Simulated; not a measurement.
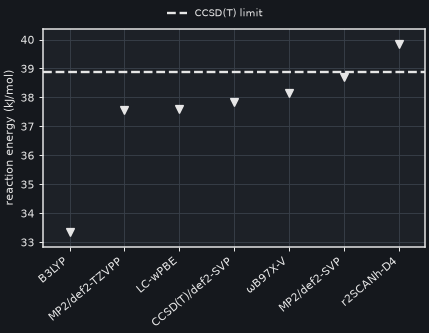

Electronic reaction energy of AlN₂H₄Cl ([NH2][Al]([NH2])[Cl]) + H₂O (O) → AlN₂H₅O ([NH2][Al]([NH2])[OH]) + HCl (Cl) (SMILES in brackets) at several levels (functionals in def2-TZVPP unless a basis is named), isolated molecules at PBE0-D4 triple-zeta geometries, minima by their frequencies, no zero-point or thermal terms. The line is frozen-core CCSD(T) at the basis limit (MP2 extrapolated from triple and quadruple zeta, plus CCSD(T) less MP2 in a smaller set). No dispersion term is added to B3LYP and LC-wPBE. The distance of MP2/def2-TZVPP, CCSD(T)/def2-SVP and MP2/def2-SVP to the limit includes basis error.

Which level comes closest to the line (CCSD(T) limit), and which misses most?

Answer. Closest MP2/def2-SVP (38.7 kJ/mol), against 38.9 kJ/mol; farthest B3LYP (33.4 kJ/mol).

What range do the values span, the line included?

Answer. From 33.4 kJ/mol (B3LYP) to 39.8 kJ/mol (r2SCANh-D4).
